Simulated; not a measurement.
```yaml
crystal:
  lattice:
    - [-3.22014, -5.59675, -0.00299]
    - [6.46176, -0.01241, -0.00159]
    - [-0.00246, 0.00677, 10.21696]
  atoms:
    - { symbol: Sc, position: [0.66982, 0.83417, 0.99512] }
    - { symbol: Al, position: [0.66967, 0.83646, 0.50343] }
    - { symbol: Al, position: [0.16431, 0.33337, 0.99229] }
    - { symbol: Al, position: [0.16419, 0.33093, 0.50786] }
    - { symbol: Al, position: [0.67209, 0.33705, 0.99635] }
    - { symbol: Al, position: [0.66760, 0.33314, 0.50305] }
    - { symbol: Sc, position: [0.16261, 0.82905, 0.98803] }
    - { symbol: Al, position: [0.16546, 0.83458, 0.50919] }
    - { symbol: Al, position: [0.83519, 0.16863, 0.25126] }
    - { symbol: Al, position: [0.83512, 0.17152, 0.74796] }
    - { symbol: Sc, position: [0.32715, 0.66040, 0.25589] }
    - { symbol: Al, position: [0.33374, 0.66329, 0.74369] }
    - { symbol: Al, position: [0.83357, 0.66521, 0.25587] }
    - { symbol: Al, position: [0.82963, 0.66208, 0.74472] }
    - { symbol: Sc, position: [0.33208, 0.16685, 0.24865] }
    - { symbol: Al, position: [0.33821, 0.17338, 0.74839] }
    - { symbol: N, position: [0.68177, 0.84025, 0.20224] }
    - { symbol: N, position: [0.67044, 0.83765, 0.69287] }
    - { symbol: N, position: [0.14590, 0.32268, 0.17998] }
    - { symbol: N, position: [0.16450, 0.33064, 0.69311] }
    - { symbol: N, position: [0.68671, 0.34422, 0.18753] }
    - { symbol: N, position: [0.66747, 0.33282, 0.68905] }
    - { symbol: N, position: [0.14697, 0.82217, 0.19236] }
    - { symbol: N, position: [0.16652, 0.83589, 0.69836] }
    - { symbol: N, position: [0.83546, 0.16933, 0.44309] }
    - { symbol: N, position: [0.84168, 0.18561, 0.93343] }
    - { symbol: N, position: [0.33183, 0.66584, 0.46164] }
    - { symbol: N, position: [0.32778, 0.64752, 0.93034] }
    - { symbol: N, position: [0.83372, 0.66560, 0.44719] }
    - { symbol: N, position: [0.81984, 0.64533, 0.92805] }
    - { symbol: N, position: [0.33233, 0.16639, 0.45543] }
    - { symbol: N, position: [0.34663, 0.18794, 0.93757] }
```

Space group P1; a generated structure, not necessarily the stable one.

Level of theory: DFT PBE, scalar-relativistic, plane waves, PAW.

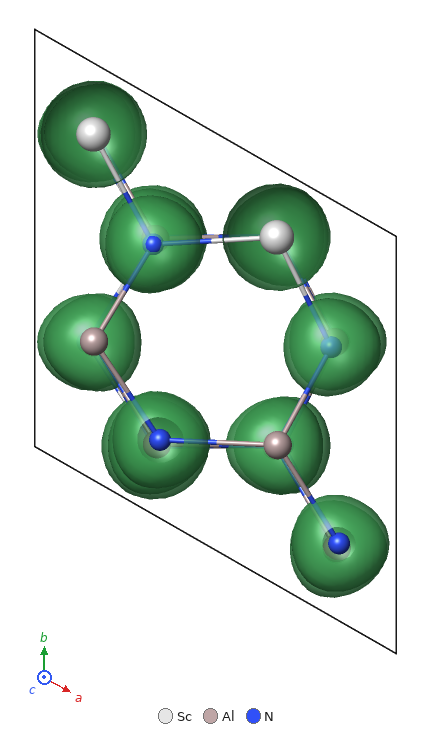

ScAl₃N₄. Isosurface of the valence pseudo-density at 1 e/Å³ (green), seen along the c axis. Sticks mark near contacts.

Which contacts does the surface bridge?

At this value the density breaks into separate islands; it holds about 50 % of the electrons treated as valence (semicore included). It bridges none of the near contacts. It is pinched off along the shortest Al–N (1.87 Å), Sc–N (2.02 Å), Al–N (1.91 Å) and Al–N (1.95 Å) contacts. On the grid the lowest density along these lines, outside the cores, is 0.57 e/Å³ (Al–N, 1.87 Å), 0.68 e/Å³ (Sc–N, 2.02 Å), 0.54 e/Å³ (Al–N, 1.91 Å) and 0.52 e/Å³ (Al–N, 1.95 Å).

Metal or insulator at this level of theory?

It is gapped, with a Kohn–Sham gap of 3.5 eV on the k-point mesh, an upper bound to the gap of this method.

Cost: the PBE cell relaxation behind this (32 atoms in its input) needed 89 s of wall time on 8 threads of AMD EPYC 7R43 (Zen 3), with a peak memory of 2.8 GiB. Command: `dft run input.yaml --threads 8 --pin off --max-ram 24576MiB --backend cpu --events-out ev --progress --plain --runs-dir out`. The host was shared, so the time is rough. The program was a development build.
